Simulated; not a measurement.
## Molecular dynamics, with input and output: C2H8O2Si (part 3 of 3)

C2H8O2Si, SMILES CC(O)[SiH2]O; UKS PBE-d3bjatm/6-31G*. The geometry comes from this level: PBE0-D4/def2-TZVP.

Geometry of the input (Å):
```
C  -0.9894  0.5684  1.1012
C  0.2433  -0.1820  0.6480
O  1.3273  0.7680  0.6053
Si 0.0995  -0.8807  -1.1044
O  -0.1225  0.3710  -2.1521
H  -0.8148  1.0389  2.0720
H  -1.8391  -0.1121  1.1925
H  -1.2576  1.3507  0.3873
H  0.4681  -0.9719  1.3786
H  2.1539  0.2828  0.5349
H  -1.0470  -1.8049  -1.2944
H  1.3768  -1.6039  -1.3858
H  0.4218  1.1409  -1.9683
```

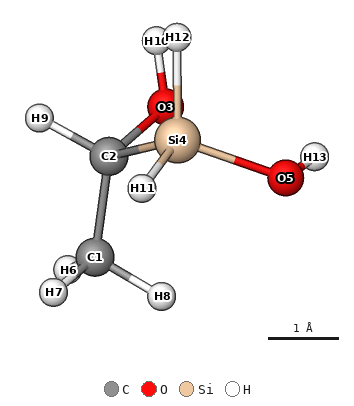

Fig. 1: The geometry at step 25 of the log (ball-and-stick view, seen at an oblique angle; atoms are numbered from 1 in the order of the input).

**Trajectory as extended XYZ, continued**
```
13
Properties=species:S:1:pos:R:3:forces:R:3 step=19 time_fs=19.0 energy=-14164.23442 temperature=225.2
C    -1.0334    0.5876    1.1708    0.2945  -2.0783  -1.1610
C     0.2454   -0.1792    0.6634   -0.2011   1.7643   0.9511
O     1.3699    0.8336    0.6084   -1.2582  -0.8692  -0.5916
Si    0.0772   -0.9546   -1.1329    0.5512   1.7128  -0.1627
O    -0.1019    0.4422   -2.1750    0.4274  -1.2588   0.7927
H    -0.9811    1.0901    2.1318    0.6749   0.3719   0.3448
H    -1.7654   -0.2600    1.3411   -0.0308   0.9270  -0.5195
H    -1.2961    1.2787    0.3579   -0.6106   0.0602   0.1802
H     0.5440   -0.8351    1.4850   -0.0234  -0.8167   0.0283
H     2.1059    0.2125    0.5044    0.8977   0.0740  -0.0257
H    -1.0425   -1.8643   -1.4932   -0.2433   0.0041   0.1360
H     1.3752   -1.7397   -1.3236   -0.2084   0.2415  -0.0636
H     0.6403    1.0645   -1.9898   -0.2699  -0.1328   0.0911
13
Properties=species:S:1:pos:R:3:forces:R:3 step=20 time_fs=20.0 energy=-14164.22436 temperature=221.1
C    -1.0309    0.5869    1.1753    0.3373  -2.1295  -1.3838
C     0.2424   -0.1794    0.6636   -0.1757   2.0253   0.5694
O     1.3684    0.8350    0.6071   -0.7489  -1.2284  -0.6638
Si    0.0755   -0.9526   -1.1345    0.6465   1.4752  -0.1425
O    -0.0978    0.4367   -2.1706    1.2080  -0.2494   0.8031
H    -0.9836    1.0998    2.1235    0.6775   0.4321   0.5598
H    -1.7654   -0.2472    1.3241   -0.1668   0.6577  -0.3215
H    -1.3086    1.2562    0.3607   -0.5878   0.3220  -0.0256
H     0.5496   -0.8266    1.4682    0.0836  -1.1424   0.4361
H     2.1181    0.2076    0.5079    0.3621   0.4712   0.0362
H    -1.0446   -1.8801   -1.4878   -0.1468   0.1454   0.1515
H     1.3745   -1.7482   -1.3469   -0.3055   0.3159   0.0164
H     0.6511    1.1042   -1.9972   -1.1834  -1.0952  -0.0355
13
Properties=species:S:1:pos:R:3:forces:R:3 step=21 time_fs=21.0 energy=-14164.22010 temperature=220.8
C    -1.0282    0.5845    1.1787    0.4496  -1.7833  -1.4066
C     0.2393   -0.1779    0.6643   -0.0378   2.0066   0.3697
O     1.3666    0.8358    0.6054   -0.2970  -1.5020  -0.6959
Si    0.0741   -0.9501   -1.1362    0.6759   1.2333  -0.0942
O    -0.0929    0.4310   -2.1657    1.4687   0.3572   0.6746
H    -0.9797    1.1135    2.1207    0.6311   0.3343   0.4932
H    -1.7671   -0.2280    1.3040   -0.3827   0.2544  -0.0791
H    -1.3266    1.2368    0.3634   -0.4924   0.5065  -0.1447
H     0.5560   -0.8290    1.4556    0.0987  -1.2281   0.5887
H     2.1337    0.2072    0.5117   -0.1513   0.7930   0.0833
H    -1.0481   -1.8946   -1.4810   -0.0482   0.2829   0.1651
H     1.3709   -1.7535   -1.3700   -0.3548   0.3597   0.0876
H     0.6506    1.1334   -2.0048   -1.5599  -1.6145  -0.0417
13
Properties=species:S:1:pos:R:3:forces:R:3 step=22 time_fs=22.0 energy=-14164.26866 temperature=254.5
C    -1.0250    0.5806    1.1810    0.5396  -1.1171  -1.2946
C     0.2361   -0.1748    0.6652    0.2423   1.6502   0.4201
O     1.3645    0.8356    0.6033   -0.0684  -1.5627  -0.6727
Si    0.0728   -0.9472   -1.1379    0.6473   1.0098  -0.0165
O    -0.0872    0.4256   -2.1603    1.2564   0.5133   0.4529
H    -0.9696    1.1305    2.1225    0.5407   0.0943   0.1933
H    -1.7724   -0.2064    1.2831   -0.6050  -0.1817   0.1726
H    -1.3495    1.2222    0.3647   -0.3103   0.5748  -0.1282
H     0.5634   -0.8431    1.4485   -0.0138  -1.0111   0.4216
H     2.1480    0.2144    0.5163   -0.4717   0.9068   0.0999
H    -1.0521   -1.9064   -1.4726    0.0348   0.3992   0.1723
H     1.3638   -1.7555   -1.3924   -0.3522   0.3699   0.1455
H     0.6352    1.1472   -2.0129   -1.4398  -1.6459   0.0339
13
Properties=species:S:1:pos:R:3:forces:R:3 step=23 time_fs=23.0 energy=-14164.35067 temperature=309.4
C    -1.0215    0.5758    1.1823    0.4798  -0.3659  -1.1505
C     0.2331   -0.1704    0.6665    0.6144   1.0407   0.6043
O     1.3624    0.8344    0.6008   -0.1246  -1.3778  -0.5973
Si    0.0718   -0.9439   -1.1396    0.5726   0.8220   0.0936
O    -0.0807    0.4205   -2.1547    0.5840   0.1505   0.1600
H    -0.9544    1.1484    2.1262    0.4179  -0.2063  -0.1876
H    -1.7835   -0.1865    1.2638   -0.7092  -0.5028   0.3950
H    -1.3753    1.2131    0.3647   -0.0538   0.5331   0.0068
H     0.5707   -0.8669    1.4455   -0.2108  -0.5738   0.0568
H     2.1577    0.2303    0.5219   -0.5273   0.7784   0.0870
H    -1.0557   -1.9144   -1.4625    0.0894   0.4819   0.1703
H     1.3534   -1.7539   -1.4134   -0.2975   0.3453   0.1871
H     0.6060    1.1452   -2.0206   -0.8350  -1.1254   0.1744
13
Properties=species:S:1:pos:R:3:forces:R:3 step=24 time_fs=24.0 energy=-14164.39455 temperature=338.5
C    -1.0175    0.5707    1.1826    0.1747   0.2198  -1.0374
C     0.2307   -0.1652    0.6683    0.9867   0.3362   0.7400
O     1.3602    0.8325    0.5979   -0.4595  -0.9738  -0.4822
Si    0.0710   -0.9403   -1.1413    0.4677   0.6783   0.2419
O    -0.0738    0.4154   -2.1490   -0.5319  -0.7885  -0.1999
H    -0.9352    1.1644    2.1281    0.2804  -0.4745  -0.4994
H    -1.8015   -0.1714    1.2483   -0.5822  -0.5946   0.5622
H    -1.4016    1.2091    0.3648    0.2361   0.4229   0.1907
H     0.5759   -0.8963    1.4431   -0.4082  -0.0733  -0.3135
H     2.1624    0.2536    0.5283   -0.3100   0.4357   0.0538
H    -1.0585   -1.9177   -1.4508    0.1080   0.5234   0.1576
H     1.3402   -1.7490   -1.4326   -0.1943   0.2862   0.2107
H     0.5687    1.1325   -2.0267    0.2326   0.0022   0.3754
13
Properties=species:S:1:pos:R:3:forces:R:3 step=25 time_fs=25.0 energy=-14164.35448 temperature=314.5
C    -1.0134    0.5658    1.1821   -0.3498   0.5303  -0.9695
C     0.2290   -0.1597    0.6707    1.2834  -0.3353   0.7132
O     1.3577    0.8299    0.5947   -0.9820  -0.4369  -0.3484
Si    0.0703   -0.9365   -1.1429    0.3555   0.5752   0.4378
O    -0.0673    0.4099   -2.1435   -1.7475  -1.9635  -0.5883
H    -0.9133    1.1758    2.1253    0.1467  -0.6456  -0.6530
H    -1.8250   -0.1620    1.2382   -0.2202  -0.4648   0.6676
H    -1.4258    1.2092    0.3667    0.5063   0.2936   0.3459
H     0.5773   -0.9263    1.4377   -0.5412   0.3619  -0.5596
H     2.1641    0.2812    0.5353    0.1057  -0.0302   0.0160
H    -1.0602   -1.9161   -1.4376    0.0869   0.5205   0.1337
H     1.3250   -1.7413   -1.4498   -0.0505   0.1944   0.2172
H     0.5337    1.1197   -2.0292    1.4069   1.4004   0.5876
13
Properties=species:S:1:pos:R:3:forces:R:3 step=26 time_fs=26.0 energy=-14164.30456 temperature=284.3
C    -1.0096    0.5614    1.1808   -0.9461   0.6033  -0.9405
C     0.2283   -0.1544    0.6736    1.4608  -0.9062   0.5019
O     1.3547    0.8271    0.5913   -1.4644   0.0718  -0.2232
Si    0.0697   -0.9325   -1.1444    0.2631   0.4947   0.6898
O    -0.0618    0.4032   -2.1382   -2.2107  -2.2962  -0.8870
H    -0.8899    1.1811    2.1161    0.0322  -0.6892  -0.6170
H    -1.8506   -0.1570    1.2344    0.2583  -0.2264   0.7152
H    -1.4451    1.2121    0.3720    0.7116   0.1836   0.4192
H     0.5734   -0.9530    1.4268   -0.5833   0.6645  -0.6370
H     2.1668    0.3085    0.5424    0.5108  -0.4508  -0.0065
H    -1.0612   -1.9094   -1.4230    0.0270   0.4737   0.0998
H     1.3094   -1.7318   -1.4650    0.1197   0.0758   0.2104
H     0.5120    1.1204   -2.0261    1.8209   2.0012   0.6748
13
Properties=species:S:1:pos:R:3:forces:R:3 step=27 time_fs=27.0 energy=-14164.32276 temperature=293.9
C    -1.0065    0.5574    1.1788   -1.4412   0.5219  -0.9397
C     0.2288   -0.1499    0.6770    1.4958  -1.3395   0.1325
O     1.3507    0.8243    0.5878   -1.6010   0.3754  -0.1261
Si    0.0693   -0.9284   -1.1456    0.2131   0.4108   0.9940
O    -0.0576    0.3951   -2.1335   -1.5433  -1.1091  -1.0274
H    -0.8662    1.1797    2.1011   -0.0505  -0.6011  -0.3975
H    -1.8738   -0.1542    1.2375    0.7011  -0.0021   0.7116
H    -1.4576    1.2167    0.3812    0.8235   0.1176   0.3876
H     0.5640   -0.9733    1.4099   -0.5320   0.8050  -0.5477
H     2.1744    0.3315    0.5494    0.6162  -0.6437  -0.0011
H    -1.0618   -1.8983   -1.4075   -0.0653   0.3887   0.0584
H     1.2949   -1.7216   -1.4781    0.2930  -0.0562   0.1963
H     0.5078    1.1402   -2.0165    1.0907   1.1323   0.5590
13
Properties=species:S:1:pos:R:3:forces:R:3 step=28 time_fs=28.0 energy=-14164.33981 temperature=304.6
C    -1.0046    0.5538    1.1760   -1.7171   0.3521  -0.9471
C     0.2305   -0.1464    0.6804    1.3784  -1.5981  -0.3582
O     1.3458    0.8217    0.5842   -1.2550   0.4237  -0.0538
Si    0.0689   -0.9240   -1.1464    0.2158   0.2994   1.3222
O    -0.0544    0.3863   -2.1294   -0.5032   0.7419  -1.1049
H    -0.8430    1.1726    2.0822   -0.0932  -0.4022  -0.0348
H    -1.8904   -0.1514    1.2475    1.0004   0.1362   0.6649
H    -1.4622    1.2225    0.3942    0.8299   0.1089   0.2512
H     0.5495   -0.9860    1.3877   -0.3943   0.7659  -0.3077
H     2.1880    0.3484    0.5565    0.2930  -0.5616   0.0230
H    -1.0631   -1.8834   -1.3914   -0.1763   0.2771   0.0136
H     1.2831   -1.7118   -1.4894    0.4378  -0.1799   0.1813
H     0.5140    1.1709   -2.0016   -0.0162  -0.3634   0.3503
13
Properties=species:S:1:pos:R:3:forces:R:3 step=29 time_fs=29.0 energy=-14164.30757 temperature=285.0
C    -1.0041    0.5505    1.1724   -1.7175   0.1596  -0.9162
C     0.2334   -0.1442    0.6836    1.1154  -1.6449  -0.9313
O     1.3401    0.8194    0.5806   -0.6058   0.3321   0.0120
Si    0.0686   -0.9196   -1.1469    0.2693   0.1414   1.6299
O    -0.0515    0.3779   -2.1260    0.2145   2.2405  -1.2093
H    -0.8206    1.1617    2.0630   -0.0975  -0.1472   0.3840
H    -1.8973   -0.1473    1.2638    1.1047   0.1626   0.5848
H    -1.4589    1.2293    0.4096    0.7344   0.1593   0.0300
H     0.5311   -0.9913    1.3625   -0.1838   0.5395   0.0592
H     2.2043    0.3599    0.5638   -0.2820  -0.3326   0.0439
H    -1.0661   -1.8658   -1.3752   -0.2859   0.1560  -0.0293
H     1.2756   -1.7038   -1.4990    0.5218  -0.2712   0.1725
H     0.5201    1.1982   -1.9832   -0.7877  -1.4952   0.1697
13
Properties=species:S:1:pos:R:3:forces:R:3 step=30 time_fs=30.0 energy=-14164.26948 temperature=261.3
C    -1.0049    0.5473    1.1681   -1.4258   0.0416  -0.7765
C     0.2371   -0.1433    0.6861    0.7401  -1.4819  -1.5294
O     1.3340    0.8173    0.5769    0.0334   0.2500   0.0824
Si    0.0683   -0.9151   -1.1467    0.3596  -0.0765   1.8747
O    -0.0484    0.3709   -2.1233    0.4847   3.0689  -1.3454
H    -0.7991    1.1493    2.0474   -0.0825   0.0766   0.7256
H    -1.8937   -0.1416    1.2857    0.9984   0.0742   0.4832
H    -1.4486    1.2376    0.4253    0.5585   0.2511  -0.2329
H     0.5110   -0.9914    1.3379    0.0707   0.1568   0.5038
H     2.2180    0.3683    0.5715   -0.8055  -0.1220   0.0491
H    -1.0718   -1.8467   -1.3592   -0.3700   0.0449  -0.0643
H     1.2730   -1.6984   -1.5069    0.5228  -0.3124   0.1761
H     0.5186    1.2111   -1.9633   -1.0844  -1.9714   0.0536
```

**Summary**

```csv
quantity,value
outcome,finished
mean temperature over the second half,259 K
trajectory,"30 steps, 30 fs"
ensemble,nvt_nose_hoover
temperature in the input,500 K
time step,1 fs
potential energy (last step),−14164.2695 eV
mean-field energy (last step),−14164.0075 eV
dispersion energy (last step),−0.2621 eV
SCF solution under orbital rotations (last step),stable
largest force (length of the vector) (last step),3.386 eV/Å
dipole moment (last step),1.75 D
wall time,53 s (CPU time 3.3 min)
peak memory,0.51 GiB
```

**Notes**

So short a trajectory is not equilibrated. The mean temperature stays far from the 500 K of the thermostat over the second half: the run isn't equilibrated.

Hardware used: 4 threads of Arm Neoverse V1. The host was shared with other jobs. The program was a development build.
